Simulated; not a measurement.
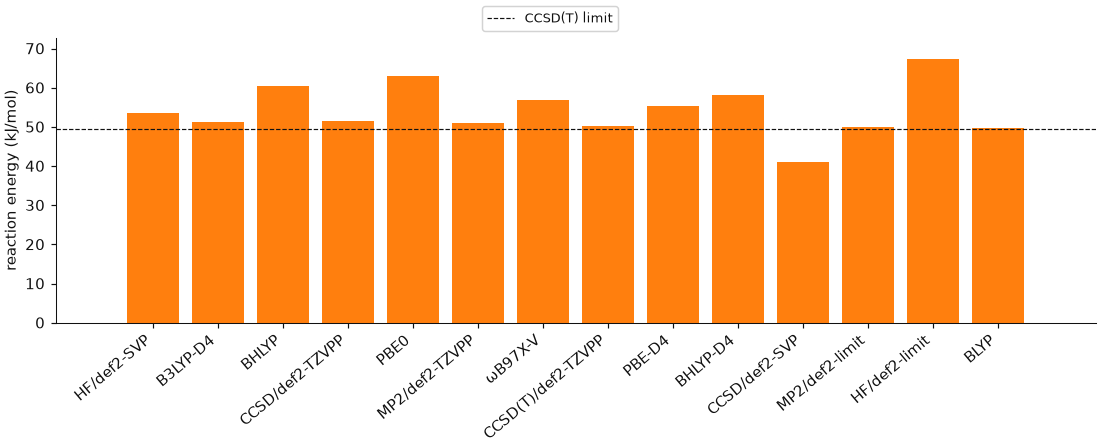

Electronic reaction energy of MgHBr ([MgH][Br]) + SiH₄O (O[SiH3]) → MgSiH₄O ([MgH][O][SiH3]) + HBr (Br) (SMILES in brackets) at several levels (functionals in def2-TZVPP unless a basis is named), isolated molecules at PBE0-D4 triple-zeta geometries, minima by their frequencies, no zero-point or thermal terms. The line is frozen-core CCSD(T) at the basis limit (MP2 extrapolated from triple and quadruple zeta, plus CCSD(T) less MP2 in a smaller set). No dispersion term is added to BHLYP, PBE0 and BLYP. The distance of HF/def2-SVP, CCSD/def2-TZVPP, MP2/def2-TZVPP, CCSD(T)/def2-TZVPP and CCSD/def2-SVP to the limit includes basis error.

### What do zero-point energy and temperature add?

Zero-point change −11.0 kJ/mol; at 298.15 K and 1 bar the CCSD(T) limit plus thermal terms gives an enthalpy of reaction of 40.2 and a free energy of 42.7 kJ/mol (harmonic PBE0-D4 modes, ideal gas).

### Give the values.

```csv
level,kJ/mol,less CCSD(T) limit
HF/def2-SVP,53.5,4.1
B3LYP-D4,51.3,2.0
BHLYP,60.4,11.1
CCSD/def2-TZVPP,51.6,2.3
PBE0,63.0,13.7
MP2/def2-TZVPP,51.0,1.6
ωB97X-V,56.8,7.5
CCSD(T)/def2-TZVPP,50.2,0.9
PBE-D4,55.3,6.0
BHLYP-D4,58.1,8.8
CCSD/def2-SVP,41.1,−8.3
MP2/def2-limit,50.1,0.8
HF/def2-limit,67.4,18.1
BLYP,49.6,0.3
CCSD(T) limit,49.3,0.0
```

Note: no scalar relativity up to krypton; outer-core shells are correlated without core-valence functions, which makes the correlated values less sure.
